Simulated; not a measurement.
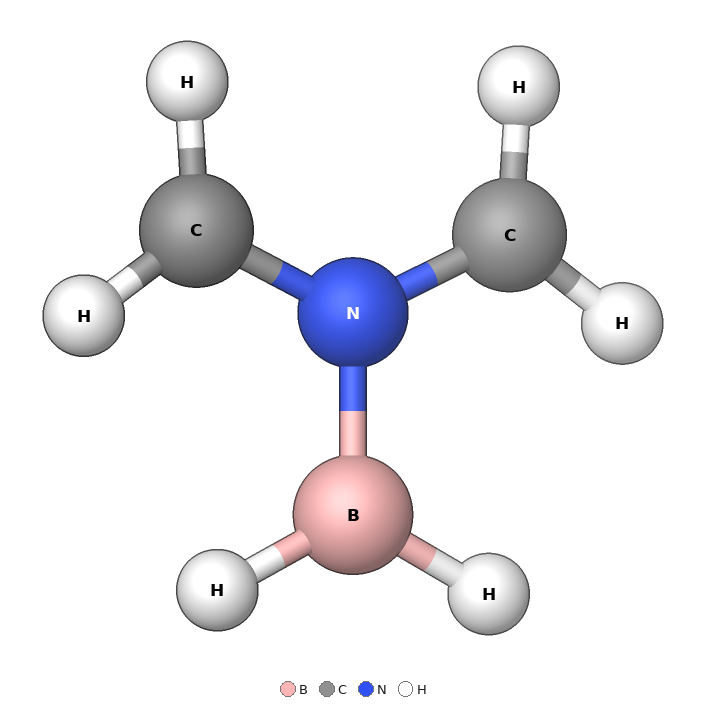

Every bond is drawn as one stick, whatever its order.

The computed structure is the end point of a PBE0-D4/def2-TZVP optimisation. No frequency run is at hand to confirm it as a minimum.

Question: Count the atoms of each element.

Answer: C2H6BN, 10 atoms: 2 carbon, 6 hydrogen, 1 boron and 1 nitrogen.

Question: Give the symmetry (Schoenflies symbol).

Answer: C2v.

The parts below concern this one geometry. Atoms keep their numbers from picture to picture.

### Electronic properties

No frequency run is at hand to confirm it as a minimum. Method: RKS PBE0-D4/def2-TZVPP.

Question: Give the HOMO energy (Kohn–Sham orbital) at this level.

Answer: −4.85 eV.

Question: Estimate the dispersion correction.

Answer: −13.0 kJ/mol.

Question: Estimate the LUMO energy (Kohn–Sham orbital).

Answer: −2.17 eV.

### Dipole moment

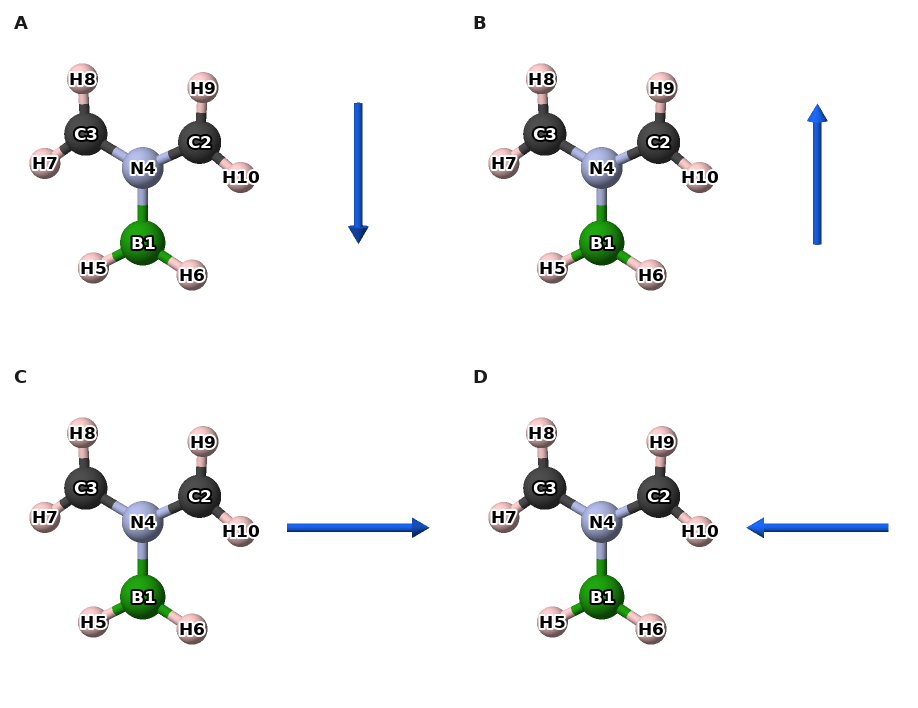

The same molecule four times, each with an arrow. No frequency run is at hand to confirm it as a minimum. Level of theory: RKS PBE0-D4/def2-TZVP.

Question: Which arrow points along the dipole moment, from the negative to the positive end?

Answer: A. The dipole moment is 0.55 D; it points from the side of H8, H9 to the side of H5, H6 (the outermost atoms at the two ends).

### Charges

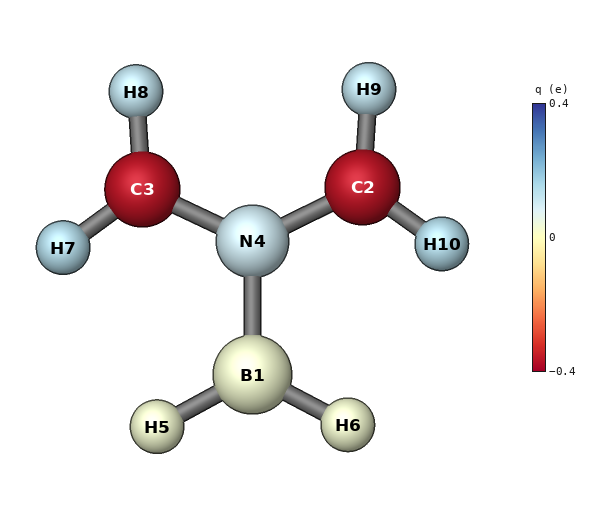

Atoms are coloured by their Mulliken charges. No frequency run is at hand to confirm it as a minimum. Method: RKS PBE0-D4/def2-TZVP.

Question: Which atom carries the highest charge (most positive or least negative)?

Answer: H7, H10 (0.14 e).

Question: And the lowest?

Answer: C2, C3 (−0.36 e).

List the Mulliken charges.

| atom | value (e) |
| --- | --- |
| B1 | 0.03 |
| C2 | −0.36 |
| C3 | −0.36 |
| N4 | 0.10 |
| H5 | 0.03 |
| H6 | 0.03 |
| H7 | 0.14 |
| H8 | 0.12 |
| H9 | 0.12 |
| H10 | 0.14 |

Mulliken values depend strongly on the basis set and can even reverse the polarity of a bond.

Wall time of the runs with 10 atoms in the input: PBE0-D4/def2-TZVPP, 3.3 s; PBE0-D4/def2-TZVP, 30 s. They ran on 2 threads of Arm Neoverse V1. Launch command: `dft run in.yaml --threads 2 --pin off --events-out ev --progress --plain --max-ram 4352MiB`. This isn't a like-for-like benchmark. The hosts were shared, so the times are rough. The program was a development build.
